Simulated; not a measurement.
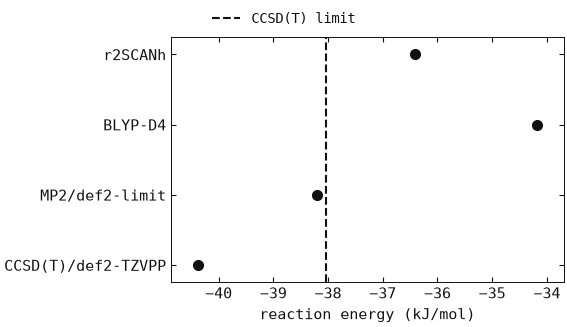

Electronic reaction energy of CH₅FSeSi (C[SiH](F)[SeH]) + GaNH₄ ([NH2][GaH2]) → GaNH₄Se ([NH2][GaH][SeH]) + CH₅FSi (C[SiH2]F) (SMILES in brackets) at several levels (functionals in def2-TZVPP unless a basis is named), isolated molecules at PBE0-D4 triple-zeta geometries, minima by their frequencies, no zero-point or thermal terms. The line is frozen-core CCSD(T) at the basis limit (MP2 extrapolated from triple and quadruple zeta, plus CCSD(T) less MP2 in a smaller set). No dispersion term is added to r2SCANh. The distance of CCSD(T)/def2-TZVPP to the limit includes basis error.

**What do zero-point energy and temperature add?**

Zero-point change 2.6 kJ/mol; at 298.15 K and 1 bar the CCSD(T) limit plus thermal terms gives an enthalpy of reaction of −35.3 and a free energy of −39.0 kJ/mol (harmonic PBE0-D4 modes, ideal gas).

**Which level comes closest to the line (CCSD(T) limit), and which misses most?**

Closest MP2/def2-limit (−38.2 kJ/mol), against −38.0 kJ/mol; farthest BLYP-D4 (−34.2 kJ/mol).

Caveats: no scalar relativity up to krypton; outer-core shells are correlated without core-valence functions, which makes the correlated values less sure.
